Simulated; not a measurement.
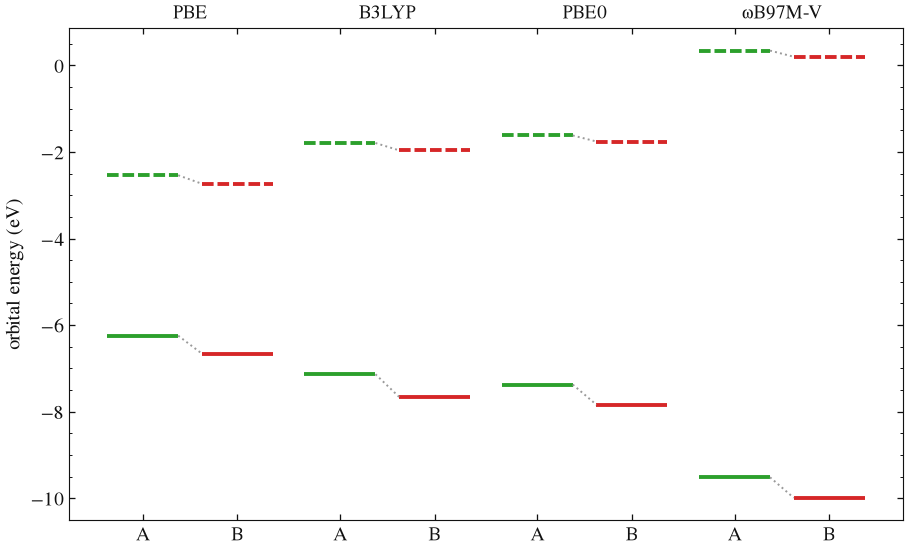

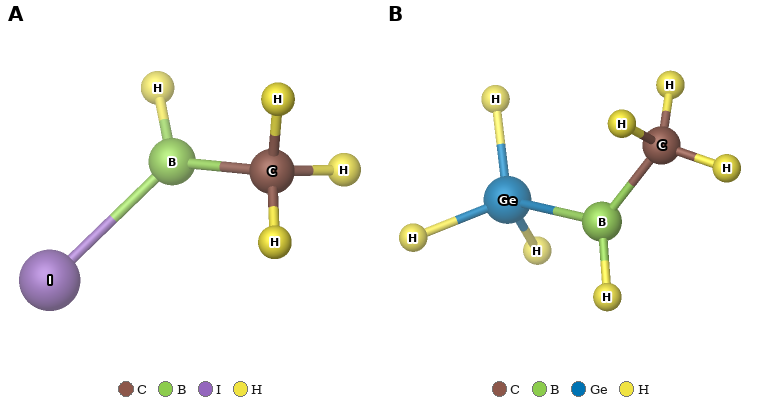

One change: A, CH₄BI (SMILES CBI), becomes B, CH₇BGe (SMILES C[BH][GeH3]). I on B is replaced by GeH₃. HOMO (solid) and LUMO (dashed) computed in def2-TZVPP at PBE0-D4/def2-TZVP geometries, both minima by their frequencies, gas phase. Empty levels above zero depend strongly on the basis.

What does the change do to HOMO and LUMO?

Answer. PBE: the HOMO falls by 0.41 eV, the LUMO falls by 0.20 eV, and the separation goes from 3.71 to 3.93 eV. B3LYP: the HOMO falls by 0.53 eV, the LUMO falls by 0.17 eV, and the separation goes from 5.34 to 5.70 eV. PBE0: the HOMO falls by 0.47 eV, the LUMO falls by 0.14 eV, and the separation goes from 5.76 to 6.08 eV. ωB97M-V: the HOMO falls by 0.47 eV, the LUMO falls by 0.14 eV, and the separation goes from 9.86 to 10.19 eV.

Do the functionals agree on the effect?

Answer. They agree on the direction for both levels; the HOMO shift lies between −0.53 and −0.41 eV and the LUMO shift between −0.20 and −0.14 eV, while the separations themselves differ by up to 6.3 eV between functionals.

Note: core potentials past krypton; spin-orbit coupling is left out, and with I it can shift these values.
